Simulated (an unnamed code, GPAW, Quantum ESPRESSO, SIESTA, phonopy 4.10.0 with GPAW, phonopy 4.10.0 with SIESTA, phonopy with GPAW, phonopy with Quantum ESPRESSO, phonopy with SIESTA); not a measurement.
# BeH2 (Fm-3m): phonons from several programs, part 2 of 3

Wanted: supercells of BeH2 (Fm-3m) of one size, with several sources of forces.

Quantum ESPRESSO 7.5; DFT LDA, plane waves, GBRV ultrasoft pseudopotentials (first level; the others are named where they enter).

So far. Step 2 (A first look): No gap opens on this mesh, so smearing is kept; the start stands at -20 GPa. Step 5 (From forces to phonons, Quantum ESPRESSO LDA (own cell)): The lowest mode on the 2×2×2 mesh, acoustic ones at Γ apart, is imaginary, 1503i cm⁻¹.

The structure was built from a prototype and need not be the compound's stable phase.

## Step 8: From forces to phonons, GPAW LDA (own cell)

Level of this step: DFT LDA, scalar-relativistic, plane waves, GPAW PAW setups (phonopy 4.10.0 with GPAW).

Contents of phonons.py:

```python
import numpy as np
import phonopy

ph = phonopy.load('phonopy_disp.yaml', produce_fc=False, is_nac=False)
f = np.load('forces.npy')
ph.forces = f - f.mean(axis=1, keepdims=True)
ph.produce_force_constants()
ph.symmetrize_force_constants()
ph.run_mesh([2, 2, 2], is_gamma_center=True)
for q, w, x in zip(ph.mesh.qpoints, ph.mesh.weights, ph.mesh.frequencies):
    print('q', np.round(q, 4), 'weight', w, 'THz', np.round(x, 3))
ph.run_mesh([15, 15, 15], is_gamma_center=True)
ph.run_thermal_properties(temperatures=[100, 300], cutoff_frequency=0.05)
for t, F, S, C in zip(*ph.thermal_properties.thermal_properties):
    print(f'T {t:.0f} K  F {F:.3f} kJ/mol  S {S:.3f} J/K/mol  Cv {C:.3f} J/K/mol')
```

Launch:

```sh
$ python phonons.py
```

Log:

```text
q [0. 0. 0.] weight 1 THz [-0.     0.     0.    13.027 13.027 13.027 36.501 36.501 36.501]
q [-0.5  0.   0. ] weight 4 THz [-0.45  -0.45   6.09  24.447 28.141 30.588 30.588 30.783 30.783]
q [-0.5 -0.5  0. ] weight 3 THz [-44.028 -18.906 -18.906  -6.594  -6.594  14.215  39.535  39.535  41.476]
T 100 K  F 30.251 kJ/mol  S 4.488 J/K/mol  Cv 7.321 J/K/mol
T 300 K  F 27.807 kJ/mol  S 19.881 J/K/mol  Cv 22.448 J/K/mol
```

Worked out from the results:

```yaml
share_of_modes_beyond_3i_cm_minus1_on_the_dense_interpolated_mesh: 0.2893
lowest_frequency_on_the_path: -1469 cm⁻¹
highest_optical_zone_centre_mode_no_lo_to_term: 1218 cm⁻¹
lowest_optical_zone_centre_mode: 434.5 cm⁻¹
lowest_mode_on_the_q_mesh_acoustic_ones_at_the_zone_centre_apart: -1469 cm⁻¹
```

No LO-TO term; unit eigenvectors of the mass-weighted matrix. The modes at Γ (shares of kinetic energy by element, %):

```csv
mode,frequency (cm⁻¹),symmetry,Be %,H %
1,0.0,T1u,82,18
2,0.0,T1u,82,18
3,0.0,T1u,82,18
4,434.5,T1u,18,82
5,434.5,T1u,18,82
6,434.5,T1u,18,82
7,1217.5,T2g,0,100
8,1217.5,T2g,0,100
9,1217.5,T2g,0,100
```

Frequencies (cm⁻¹) at each irreducible wavevector; negative means imaginary. Frequencies by wavevector:

```csv
q (fractions),star,mode 1,mode 2,mode 3,mode 4,mode 5,mode 6,mode 7,mode 8,mode 9
0 0 0,1,0,0,0,434.5,434.5,434.5,1218,1218,1218
-0.5 0 0,4,-15.02,-15.02,203.2,815.5,938.7,1020,1020,1027,1027
-0.5 -0.5 0,3,-1469,-630.6,-630.6,-219.9,-219.9,474.2,1319,1319,1383
```

Phonopy, no LO-TO term. Phonon branches along the path, in cm⁻¹:

```csv
point,branch 1,branch 2,branch 3,branch 4,branch 5,branch 6,branch 7,branch 8,branch 9
Γ,0,0,0,434,434,434,1218,1218,1218
X,-1469,-631,-631,-220,-220,474,1319,1319,1384
U,-1234,-461,-340,-172,53,388,1244,1287,1417
jump to K,-1234,-461,-340,-172,53,388,1244,1287,1417
Γ,0,0,0,434,434,434,1218,1218,1218
L,-15,-15,203,816,939,1020,1020,1027,1027
W,-1082,-1044,-212,291,291,903,903,1390,1417
X,-1469,-631,-631,-220,-220,474,1319,1319,1384
```

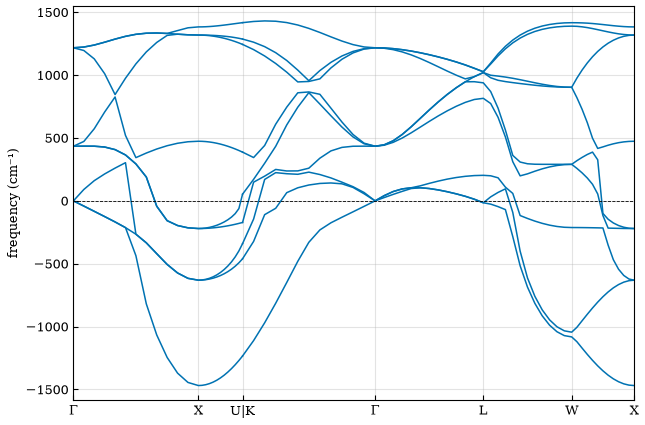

Phonon branches along the path.

The phonon density of states has structure finer than the step of the table below, so its rows give means over 200 cm⁻¹, whole bins alone (the curve runs from -1471 to 1482 cm⁻¹). Peaks (cm⁻¹: height): Be -170.5: 0.00701, 200.9: 0.00663; H -560.5: 0.0019, 1333.8: 0.0104.

Phonopy on the run's constants, 21x21x21 mesh, Gaussian sigma 21.1 cm-1. The phonon density of states by wavenumber; means over each step; values in 1/cm⁻¹/cell:

```csv
wavenumber (cm⁻¹),Be,H
-1200,0,7.2e-4
-1000,0,1.0e-3
-800,3.7e-6,0.00129
-600,2.7e-5,0.00170
-400,2.1e-4,0.00138
-200,0.00421,8.3e-4
0,0.00243,1.7e-4
200,0.00487,7.0e-4
400,0.00306,0.00174
600,1.2e-4,0.00219
800,3.1e-5,0.00265
1000,1.2e-5,0.00347
1200,1.2e-5,0.00601
```

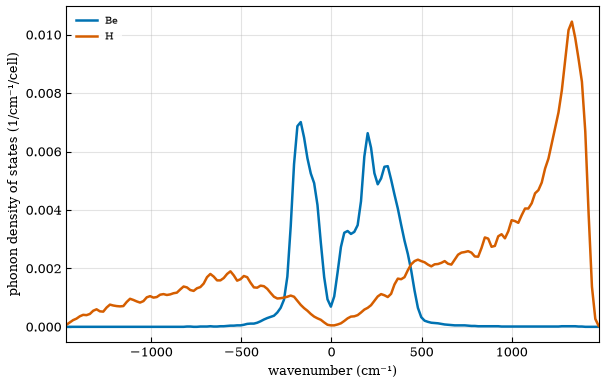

Phonon density of states, plotted against wavenumber.

The thermal lines of the log leave the imaginary modes out and are not taken as results.

The highest mode goes from 1418 cm⁻¹ in the first level to 1431 cm⁻¹, in a cell 0.9 % larger.

## Step 9: The two compared: Quantum ESPRESSO LDA GBRV ultrasoft 45 (own cell) and GPAW LDA 650 (own cell)

Modes are matched by rank at each shared wavevector, so modes of unlike symmetry can be paired where their order differs.

Numbers from this step:

```yaml
root_mean_square_difference: 64.14 cm⁻¹
largest_difference: 199.4 cm⁻¹
root_mean_square_difference_on_the_path: 70.2 cm⁻¹
largest_difference_on_the_path: 486.9 cm⁻¹
```

The 12 of 24 modes that differ most. Frequencies side by side:

```csv
q (reciprocal lattice),mode,Quantum ESPRESSO LDA GBRV ultrasoft 45 (own cell) (cm⁻¹),GPAW LDA 650 (own cell) (cm⁻¹)
0 0 0,4,472.1,434.5
0 0 0,5,472.1,434.5
0 0 0,6,472.1,434.5
-0.5 0 0,1,59.19,-15.02
-0.5 0 0,2,59.19,-15.02
-0.5 0 0,3,230.3,203.2
-0.5 0 0,8,1045,1027
-0.5 0 0,9,1045,1027
-0.5 -0.5 0,1,-1503,-1469
-0.5 -0.5 0,2,-431.2,-630.6
-0.5 -0.5 0,3,-431.2,-630.6
-0.5 -0.5 0,6,458.8,474.2
```

Lines: Quantum ESPRESSO LDA GBRV ultrasoft 45 (own cell). Phonon branches along the path, in cm⁻¹:

```csv
point,branch 1,branch 2,branch 3,branch 4,branch 5,branch 6,branch 7,branch 8,branch 9
Γ,0,0,0,472,472,472,1219,1219,1219
X,-1503,-431,-431,-215,-215,459,1310,1310,1371
U,-1245,-298,-166,61,159,378,1241,1290,1404
K,-1245,-298,-166,61,159,378,1241,1290,1404
Γ,0,0,0,472,472,472,1219,1219,1219
L,59,59,230,801,928,1034,1034,1045,1045
W,-1058,-1022,-204,282,282,951,951,1378,1404
X,-1503,-431,-431,-215,-215,459,1310,1310,1371
```

The same for GPAW LDA 650 (own cell):

(Unchanged from step 8.)

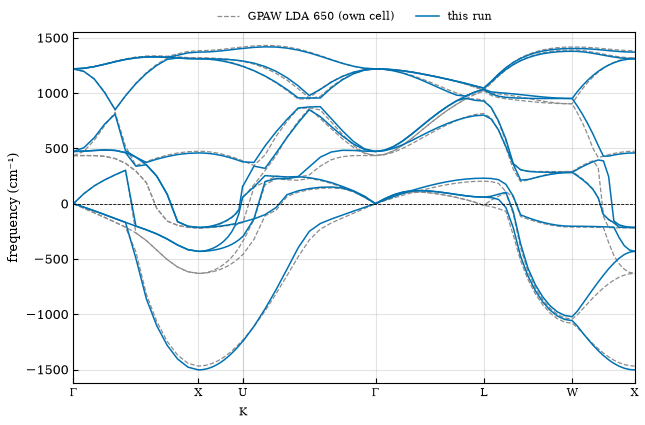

Phonon branches along the path; dashed: GPAW LDA 650 (own cell).

Differences on the mesh leave out the acoustic modes at Γ and count each listed wavevector once.

The largest difference on the solved modes is 199.4 cm⁻¹, 14 % of the first level's highest frequency, between 431i and 631i cm⁻¹ as paired by rank; along the path, away from Γ and branch by branch, the interpolated bands part by up to 487 cm⁻¹.

## Step 10: Displaced cells, SIESTA LDA SZ

Strictly confined atomic orbitals (SZ) keep the basis small; forces then carry an error of the basis and a ripple from the real-space grid.

This step: DFT LDA, numerical atomic orbitals (SZ), PseudoDojo norm-conserving pseudopotentials converted to PSML (SIESTA 5.4.2).

Contents of forces.py:

```python
import os
import numpy as np
from ase.io import read, write
from ase.units import Rydberg
from ase.calculators.siesta import Siesta
from ase.calculators.siesta.parameters import Species
from glob import glob

def calculator(label):
    return Siesta(label='siesta', directory=label, command='mpirun -n 4 siesta < PREFIX.fdf > PREFIX.out', xc='PW92', basis_set='SZ',
                  energy_shift=0.01 * Rydberg, mesh_cutoff=800 * Rydberg, spin='non-polarized', pseudo_path=os.path.abspath('pseudo'), symlink_pseudos=True,
                  species=[Species(symbol=e, basis_set='SZ', pseudopotential=e + '.psml') for e in ['Be', 'H']],
                  fdf_arguments={'kgrid.MonkhorstPack': ['8 0 0 0.0', '0 8 0 0.0', '0 0 8 0.0'], 'SCF.DM.Tolerance': 1e-6, 'MaxSCFIterations': 200, 'SCF.MustConverge': True,
                                 'ElectronicTemperature': '0.1 eV', 'SCF.Mixer.Weight': 0.2, 'SCF.Mixer.History': 8, 'Diag.ParallelOverK': True, 'PAO.Polarization.NonPerturbative': True,
                                 'Grid.CellSampling': ['0.5 0.5 0.0', '0.5 0.0 0.5', '0.0 0.5 0.5']})

forces = []
for name in sorted(glob('POSCAR-*')):
    atoms = read(name, format='vasp')
    atoms.calc = calculator(name.replace('POSCAR', 'disp'))
    forces.append(atoms.get_forces())
    print(name, 'energy', round(atoms.get_potential_energy(), 6), 'eV  largest force', round(float(abs(forces[-1]).max()), 5), 'eV/A', flush=True)
np.save('forces.npy', np.array(forces))
```

Contents of POSCAR:

```
Be H 
 1.0000000000000000
     0.0000000000000000    1.9540298999999997    1.9540298999999990
     1.9540298999999992    0.0000000000000000    1.9540298999999992
     1.9540298999999992    1.9540298999999997    0.0000000000000000
 Be  H  
   1   2
Direct
  0.0000000000000000  0.0000000000000000 -0.0000000000000000
  0.2500000000000000  0.2500000000000000  0.2500000000000000
  0.7499999999999999  0.7500000000000000  0.7500000000000000
```

Contents of displace.py:

```python
import phonopy
from phonopy.interface.calculator import read_crystal_structure, write_supercells_with_displacements

cell, info = read_crystal_structure('POSCAR', interface_mode='vasp')
ph = phonopy.Phonopy(cell, supercell_matrix=[2, 2, 2], primitive_matrix='P')
ph.generate_displacements(distance=0.02)
write_supercells_with_displacements('vasp', ph.supercell, ph.supercells_with_displacements)
ph.save('phonopy_disp.yaml')
print(len(ph.supercells_with_displacements), 'displaced supercells of', len(ph.supercell), 'atoms')
```

Launch:

```sh
$ python displace.py
$ python forces.py
```

Log:

```text
POSCAR-001 energy -3210.291558 eV  largest force 0.16748 eV/A
POSCAR-002 energy -3210.292599 eV  largest force 0.09292 eV/A
```

Worked out from the results:

* net force left over, by displaced cell: 2.00e-4, 3.00e-5 eV/Å

The largest force components lie between 0.093 and 0.17 eV/Å.

## Step 11: Force constants by phonopy, SIESTA LDA SZ

phonons.py is that of step 8.

Launch:

```sh
$ python phonons.py
```

Log:

```text
q [0. 0. 0.] weight 1 THz [-0.     0.     0.    16.941 16.941 16.941 56.281 56.281 56.281]
q [-0.5  0.   0. ] weight 4 THz [10.296 10.296 18.748 45.769 45.769 46.727 46.727 52.456 59.02 ]
q [-0.5 -0.5  0. ] weight 3 THz [-81.899 -35.183 -35.183  14.998  14.998  26.663  61.118  61.118  68.421]
T 100 K  F 53.872 kJ/mol  S 0.956 J/K/mol  Cv 2.407 J/K/mol
T 300 K  F 52.858 kJ/mol  S 10.226 J/K/mol  Cv 16.998 J/K/mol
```

Numbers from this step:

| Property | Result |
| --- | --- |
| share of modes beyond 3i cm⁻¹ on the dense interpolated mesh | 0.1948 |
| lowest frequency on the path | -2732 cm⁻¹ |
| highest optical zone-centre mode (no LO-TO term) | 1877 cm⁻¹ |
| lowest optical zone-centre mode | 565.1 cm⁻¹ |
| lowest mode on the q mesh (acoustic ones at the zone centre apart) | -2732 cm⁻¹ |

No LO-TO term; unit eigenvectors of the mass-weighted matrix. Modes at Γ, with each element's share of the kinetic energy:

```csv
mode,frequency (cm⁻¹),symmetry,Be %,H %
1,0.0,T1u,82,18
2,0.0,T1u,82,18
3,0.0,T1u,82,18
4,565.1,T1u,18,82
5,565.1,T1u,18,82
6,565.1,T1u,18,82
7,1877.3,T2g,0,100
8,1877.3,T2g,0,100
9,1877.3,T2g,0,100
```

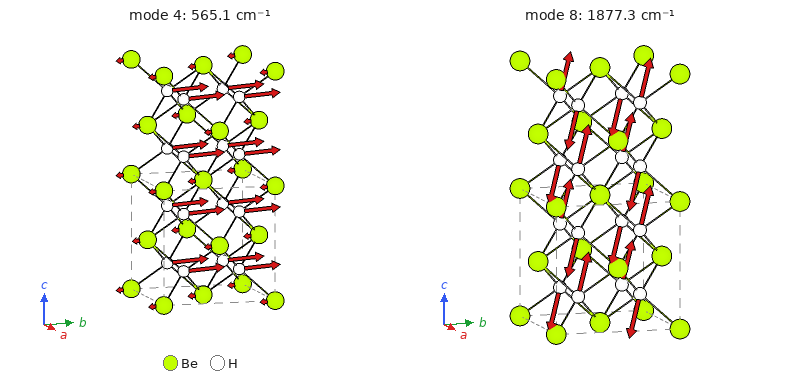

Displacement patterns of modes 4 and 8 at Γ; arrows are exaggerated. 1×1×2 conventional cells are drawn. Some periodic images of atoms are drawn too.

Frequencies (cm⁻¹) at each irreducible wavevector; negative means imaginary. Frequencies by wavevector:

```csv
q (fractions),star,mode 1,mode 2,mode 3,mode 4,mode 5,mode 6,mode 7,mode 8,mode 9
0 0 0,1,0,0,0,565.1,565.1,565.1,1877,1877,1877
-0.5 0 0,4,343.4,343.4,625.4,1527,1527,1559,1559,1750,1969
-0.5 -0.5 0,3,-2732,-1174,-1174,500.3,500.3,889.4,2039,2039,2282
```

The thermal lines of the log leave the imaginary modes out and are not taken as results.

The highest mode goes from 1418 cm⁻¹ in the first level to 2376 cm⁻¹ in the same cell.

## Step 12: The two compared: Quantum ESPRESSO LDA GBRV ultrasoft 45 (own cell) and SIESTA LDA SZ

Modes are paired by rank here, not by symmetry.

Worked out from the results:

| Property | Result |
| --- | --- |
| root-mean-square difference | 650.0 cm⁻¹ |
| largest difference | 1229 cm⁻¹ |
| root-mean-square difference on the path | 640.6 cm⁻¹ |
| largest difference on the path | 1228 cm⁻¹ |

The 12 of 24 modes that differ most. Frequencies side by side:

```csv
q (reciprocal lattice),mode,Quantum ESPRESSO LDA GBRV ultrasoft 45 (own cell) (cm⁻¹),SIESTA LDA SZ (cm⁻¹)
0 0 0,7,1219,1877
-0.5 0 0,4,801,1527
-0.5 0 0,8,1045,1750
-0.5 0 0,9,1045,1969
-0.5 -0.5 0,1,-1503,-2732
-0.5 -0.5 0,2,-431.2,-1174
-0.5 -0.5 0,3,-431.2,-1174
-0.5 -0.5 0,4,-215,500.3
-0.5 -0.5 0,5,-215,500.3
-0.5 -0.5 0,7,1310,2039
-0.5 -0.5 0,8,1310,2039
-0.5 -0.5 0,9,1371,2282
```

Lines: Quantum ESPRESSO LDA GBRV ultrasoft 45 (own cell). Phonon branches along the path, in cm⁻¹:

```csv
point,branch 1,branch 2,branch 3,branch 4,branch 5,branch 6,branch 7,branch 8,branch 9
Γ,0,0,0,472,472,472,1219,1219,1219
X,-1503,-431,-431,-215,-215,459,1310,1310,1371
U,-1245,-298,-166,61,159,378,1241,1290,1404
K,-1245,-298,-166,61,159,378,1241,1290,1404
Γ,0,0,0,472,472,472,1219,1219,1219
L,59,59,230,801,928,1034,1034,1045,1045
W,-1058,-1022,-204,282,282,951,951,1378,1404
X,-1503,-431,-431,-215,-215,459,1310,1310,1371
```

The same for SIESTA LDA SZ:

```csv
point,branch 1,branch 2,branch 3,branch 4,branch 5,branch 6,branch 7,branch 8,branch 9
Γ,0,0,0,565,565,565,1877,1877,1877
X,-2732,-1174,-1174,500,500,889,2039,2039,2282
U,-2278,-943,-818,444,647,846,1991,2064,2350
K,-2278,-943,-818,444,647,846,1991,2064,2350
Γ,0,0,0,565,565,565,1877,1877,1877
L,343,343,625,1527,1527,1559,1559,1750,1969
W,-1974,-1939,496,710,710,1418,1418,2282,2315
X,-2732,-1174,-1174,500,500,889,2039,2039,2282
```

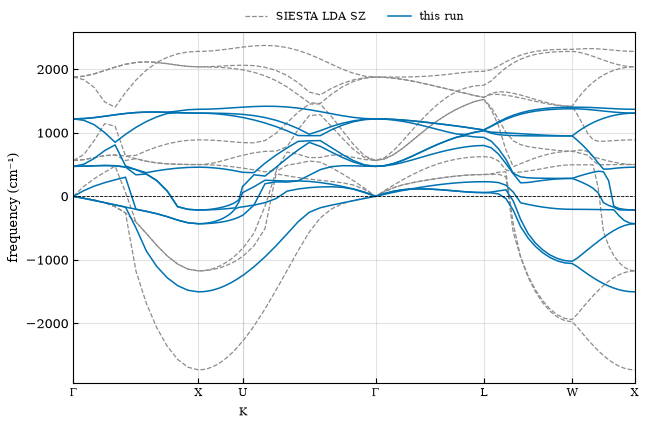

Phonon branches along the path; dashed: SIESTA LDA SZ.

Differences on the mesh leave out the acoustic modes at Γ and count each listed wavevector once.

The largest difference on the solved modes is 1228.5 cm⁻¹, 87 % of the first level's highest frequency, between 1503i and 2732i cm⁻¹ as paired by rank.

## Step 13: Displaced cells, GPAW LDA dzp

Atomic orbitals (dzp) on a grid make a smaller and less complete basis than plane waves.

This step: DFT LDA, scalar-relativistic, numerical atomic orbitals (dzp), GPAW PAW setups (GPAW 26.7.0).

Contents of forces.py:

```python
import os
import numpy as np
from ase.io import read, write
from gpaw import GPAW, FermiDirac
from glob import glob
from ase.parallel import parprint, world

def calculator(label):
    return GPAW(mode='lcao', basis='dzp', h=0.14, xc='LDA', kpts={'size': (8, 8, 8), 'gamma': True},
                occupations=FermiDirac(0.1), convergence={'density': 1e-7}, maxiter=200, txt=label + '.txt')

forces = []
for name in sorted(glob('POSCAR-*')):
    atoms = read(name, format='vasp')
    atoms.calc = calculator(name.replace('POSCAR', 'disp'))
    forces.append(atoms.get_forces())
    parprint(name, 'energy', round(atoms.get_potential_energy(), 6), 'eV  largest force', round(float(abs(forces[-1]).max()), 5), 'eV/A', flush=True)
if world.rank == 0:
    np.save('forces.npy', np.array(forces))
```

POSCAR is that of step 10.

displace.py is that of step 10.

Launch:

```sh
$ python displace.py
$ mpirun -n 4 gpaw python forces.py
```

Log:

```text
POSCAR-001 energy -74.000566 eV  largest force 0.01703 eV/A
POSCAR-002 energy -73.999949 eV  largest force 0.04702 eV/A
```

Numbers from this step:

- net force left over, by displaced cell: 0.00121, 0.00399 eV/Å

The largest force components lie between 0.017 and 0.047 eV/Å.

## Step 14: Force constants by phonopy, GPAW LDA dzp

phonons.py is that of step 11.

Launch:

```sh
$ python phonons.py
```

Log:

```text
q [0. 0. 0.] weight 1 THz [-0.    -0.     0.     6.368  6.368  6.368 39.892 39.892 39.892]
q [-0.5  0.   0. ] weight 4 THz [-1.485 -1.485  2.574 27.295 29.843 32.874 32.874 33.668 33.668]
q [-0.5 -0.5  0. ] weight 3 THz [-41.914 -13.886 -13.886  -8.11   -8.11   12.146  41.819  41.819  43.051]
T 100 K  F 32.109 kJ/mol  S 4.448 J/K/mol  Cv 7.134 J/K/mol
T 300 K  F 29.767 kJ/mol  S 18.785 J/K/mol  Cv 20.607 J/K/mol
```

Worked out from the results:

```
share of modes beyond 3i cm⁻¹ on the dense interpolated mesh       : 0.301
lowest frequency on the path                                       : -1398 cm⁻¹
highest optical zone-centre mode (no LO-TO term)                   : 1331 cm⁻¹
lowest optical zone-centre mode                                    : 212.4 cm⁻¹
lowest mode on the q mesh (acoustic ones at the zone centre apart) : -1398 cm⁻¹
```

[end of part 2 of 3]

[Host names and launcher messages were left out of these logs when they were recorded.]

[Logs are printed without paths, hosts, clocks, repeated set-up lines and the standing remarks that a program may print on its own settings, such as how far it seeks lower states.]

[Hosts, paths, dates, database ids (printed as entryN), source tags and the programs' standing remarks are cut or masked in the printed files.]
